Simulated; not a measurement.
**C2H5Al···CH4: density, localisation and related maps**

| atom | x (Å) | y (Å) | z (Å) |
| --- | --- | --- | --- |
| Al | -0.5538 | -0.3715 | -0.6777 |
| C | 0.9552 | 0.2227 | 1.5162 |
| C | -0.9700 | -2.0701 | -0.3166 |
| H | 1.3060 | -0.4737 | 0.7422 |
| C | -0.2901 | 1.3952 | -1.4451 |
| H | -0.1393 | 0.2714 | 1.5767 |
| H | 1.3007 | -0.1779 | 2.4684 |
| H | 1.3653 | 1.2149 | 1.3427 |
| H | -1.5856 | -2.6816 | -0.9695 |
| H | -0.6560 | -2.5702 | 0.5948 |
| H | -0.8078 | 1.4557 | -2.4068 |
| H | 0.7672 | 1.6042 | -1.6235 |
| H | -0.6919 | 2.1811 | -0.8017 |

The product side of a reaction path; geometry: PBE0-D4/def2-TZVP.

Level of theory: RKS PBE0-D4/def2-TZVPP.

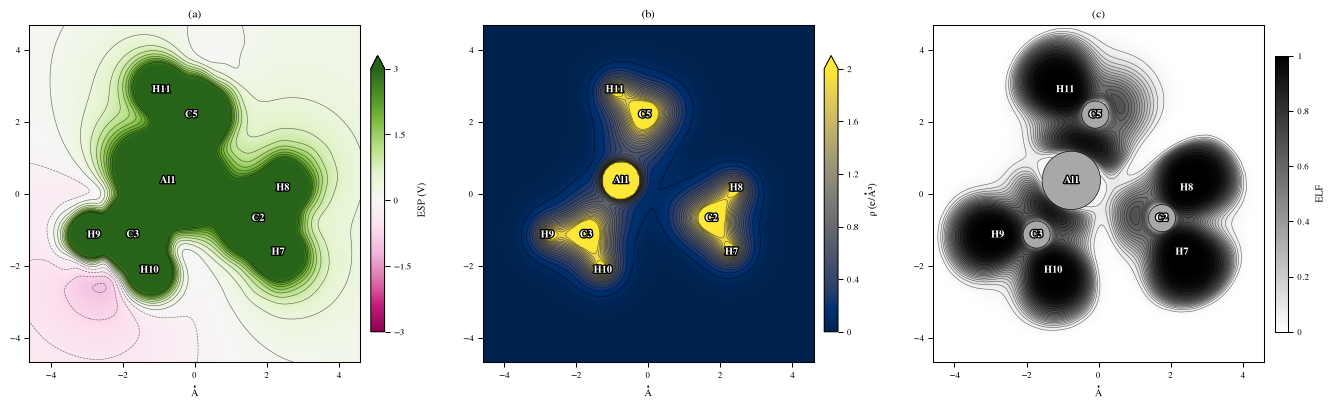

Figure 1. (a) molecular electrostatic potential; (b) electron density; (c) electron localisation function on the plane of atoms H9, C3 and H10. Grey discs cover the atomic cores in the ELF map.

Q: Read the bonding off the picture.

A: Atoms in the plane: Al, C and H. C2···Al1 (2.73 Å): the density falls to about 0.1 e/Å³ on the way; the ELF peaks at about 0.65 in the valence shell of C, 0.7 Å from its nucleus, and is about 0.25 at the midpoint. C–Al (1.79 Å): ρ at the midpoint is about 0.84 e/Å³; the ELF peaks at about 0.90 in the valence shell of C, 0.6 Å from its nucleus, and is about 0.65 at the midpoint. C–H (1.09 Å): ρ is about 1.9 e/Å³ halfway; the ELF climbs to about 1 towards the hydrogen, as it does in any bond to H: a covalent bond by its length. C–Al (1.94 Å): ρ at the midpoint is about 0.72 e/Å³; the ELF peaks at about 0.95 between the atoms: a shared but strongly polarised pair. Outside the dense part of the complex the potential is most negative (−1.0 V) near C3.

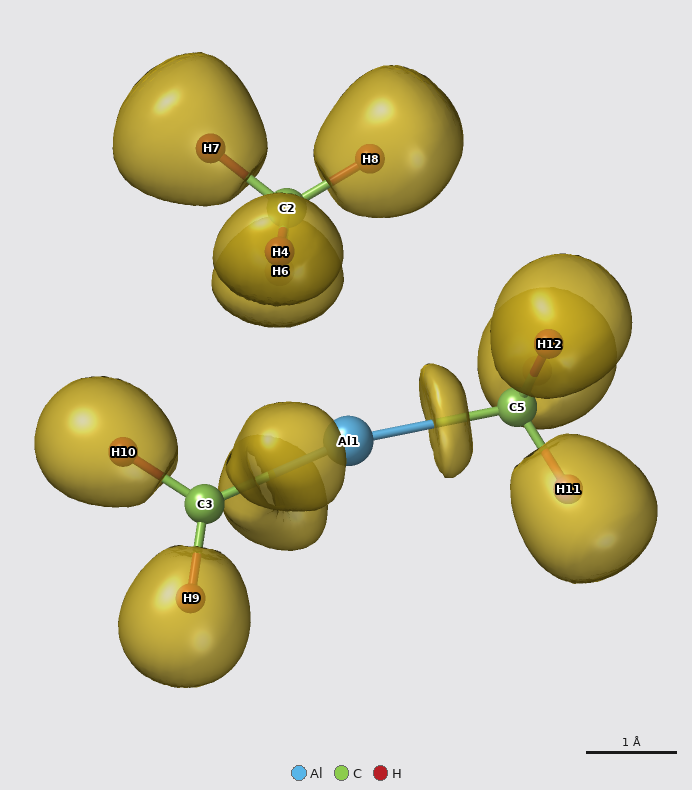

Figure 2. Isosurface of the electron localisation function at 0.85 (yellow), seen at a tilt. Only the valence region is drawn (cores and ρ < 0.01 e/Å³ removed).

Q: Identify the bonds, lone pairs and shells in this picture.

A: The ELF exceeds this value in two regions between bonded Al–C atoms (shared pairs) and nine regions around hydrogen nuclei.

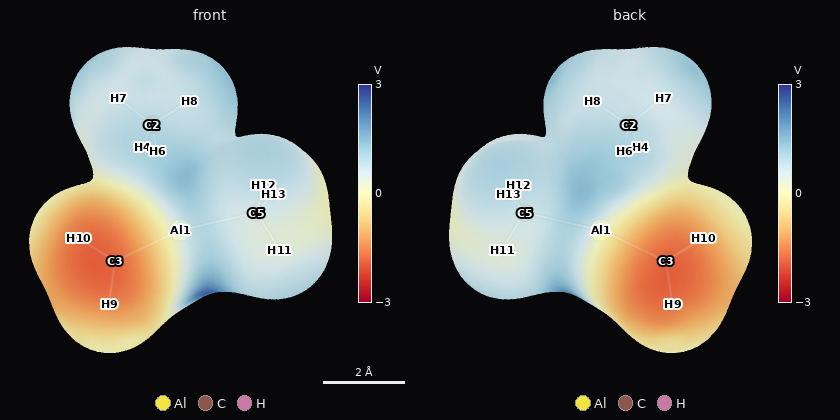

Figure 3. The electrostatic potential painted on the density surface at 0.002 e/bohr³, seen from the front and from behind; red is negative and blue positive.

Q: Where is the surface potential most negative and most positive?

A: The most negative region (about −1.9 V, or −44 kcal/mol for a unit charge) lies over the π face of C3, the most positive (about +2.4 V, or +55 kcal/mol for a unit charge) over Al1.

Run time: a run of the PBE0-D4/def2-TZVPP calculation behind this (13 atoms in its input) took 2.2 s of wall time on 4 threads of Arm Neoverse V2. The command was `dft run in.yaml --threads 4 --pin off --events-out ev --progress --plain --max-ram 9574MiB`. The host was shared, so the time is rough. The program was a development build.
